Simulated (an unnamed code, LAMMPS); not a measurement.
Below: the Lowdin charge (valence less population) of glassy 63GeO2-33Na2O-3Sc2O3 (mol %).

Method: Kohn-Sham DFT, PBE, PAW (set soft_2), plane waves (unnamed code). Run with cutoff 420 eV, 1×1×1 k-mesh, Fermi-Dirac occupations, smearing width 0.05 eV. One k-point samples the zone, so gaps and level spacings can miss the band edges. The program's warnings: xc potential rough in thin density.

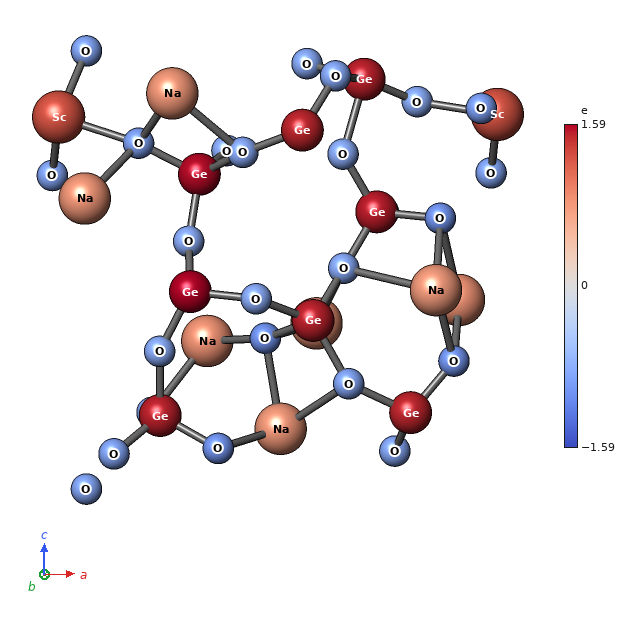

Atoms coloured by Lowdin charge (valence less population). Drawn is a slice 4 Å thick, seen along the normal of the ac plane. Bonds to atoms that aren't drawn are left out.

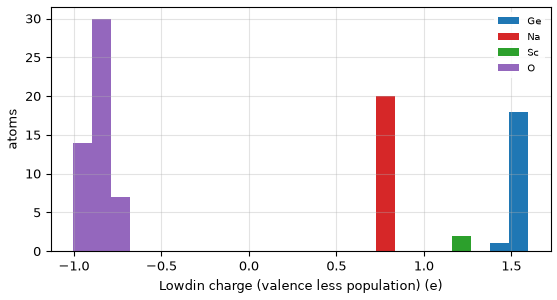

Lowdin charge (valence less population) as a stacked histogram.

Q: What are the main numbers here, and why do they look so?

Of the Lowdin charge (valence less population) by atom, the largest in size is 1.59 e, on Ge15; means by element: Ge 1.53, Na 0.79, Sc 1.23, O -0.86. Electrons move towards the most electronegative element, O, which turns negative.

These charges lack the spilled electrons, 0.039 e an atom on average. Lowdin charge (valence less population) by element, in e:

```csv
element,atoms,mean,spread (r.m.s.),least,largest
Ge,19,1.53,0.03,1.48,1.59
Na,20,0.79,0.01,0.76,0.82
Sc,2,1.23,0.03,1.20,1.26
O,51,-0.86,0.07,-1.00,-0.78
```

The atoms farthest from the mean of their element:

```csv
atom,"x, y, z (Å)",Lowdin charge (valence less population) (e)
O70,"5.27, 5.59, 3.76",-1.00
O43,"4.00, 4.19, 1.14",-0.99
O81,"6.62, 0.16, 5.71",-0.99
O50,"9.60, 5.15, 6.76",-0.99
O54,"9.92, 4.78, 3.23",-0.99
O47,"10.54, 1.96, 6.18",-0.98
O79,"8.96, 9.81, 0.25",-0.98
O74,"8.74, 8.26, 3.41",-0.98
```

Wall times in the study that this comes from, which may hold more runs than are used here (Na20Sc2Ge19O51, 92 atoms), on shared hosts:

| program | run | level | k-mesh | cutoff | hardware | runs | wall time |
| --- | --- | --- | --- | --- | --- | --- | --- |
| unnamed code | SCF and DOS | PBE | 1×1×1 | 420 eV | 8 threads of Intel Xeon Platinum 8488C (Sapphire Rapids) | 2 | 6.8 to 8.2 s each |
| unnamed code | SCF | PBE, low-accuracy support functions | 1×1×1 | 420 eV | 8 threads of Intel Xeon Platinum 8488C (Sapphire Rapids) | 1 | 46 s |
| unnamed code | SCF | PBE, medium-accuracy support functions | 1×1×1 | 464 eV | 8 threads of Intel Xeon Platinum 8488C (Sapphire Rapids) | 3 | 47 to 60 s each |

[Logs are printed without paths, hosts, clocks, repeated set-up lines and the standing remarks that a program may print on its own settings, such as how far it seeks lower states.]

[Hosts, paths, dates, database ids (printed as entryN), source tags and the programs' standing remarks are cut or masked in the printed files.]
